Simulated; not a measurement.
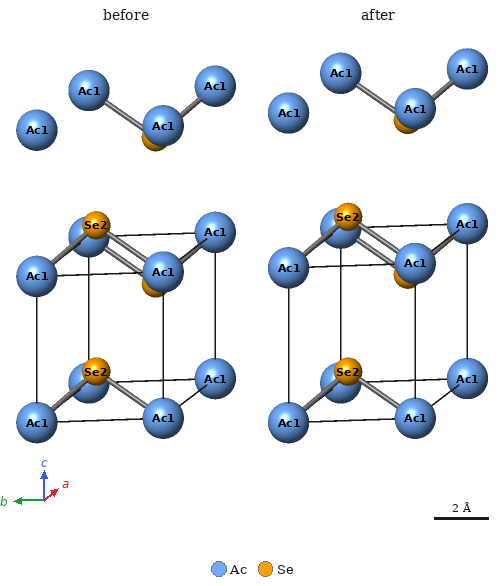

Left: crystalline AcSe2 (built on the CdI2 type). Right: the same structure after one change, at the same scale. The picture is a ball-and-stick view of the cell of the calculation, repeated 1 × 1 × 2 with one cell outlined, seen from a free direction.

The calculation used an electronic-structure code, DFT PBE, scalar-relativistic, plane waves, PAW. Settings: plane-wave cutoff 600 eV; k-point mesh 8 × 8 × 6; occupations gaussian; smearing width 0.05 eV; no spin polarisation.

Q: Which change leads from the left to the right?

A: The volume is changed by +6.4 %. The cell's shape and the atoms are relaxed at that volume.

Q: What does the change do?

A: The volume changes by +6.4 %, with a = b 4.783 → 4.794 Å (+0.2 %), c 5.860 → 6.204 Å (+5.9 %). The largest moves relative to the cell, 0.091 Å, are those of Se atoms. Ac stays in place. The space group stays P-3m1 (No. 164). Energy change: +14.9 meV per atom. Pressure: −0.9 GPa before, −1.0 GPa after. It is metallic before and after.

Run times: of two timed runs behind this (PBE fixed-volume relaxation; inputs of 3 atoms), the shorter needed 18 s of wall time and the longer 34 s, on 2 threads of Arm Neoverse V2. The hosts were shared, so the times are rough. The program was a development build.
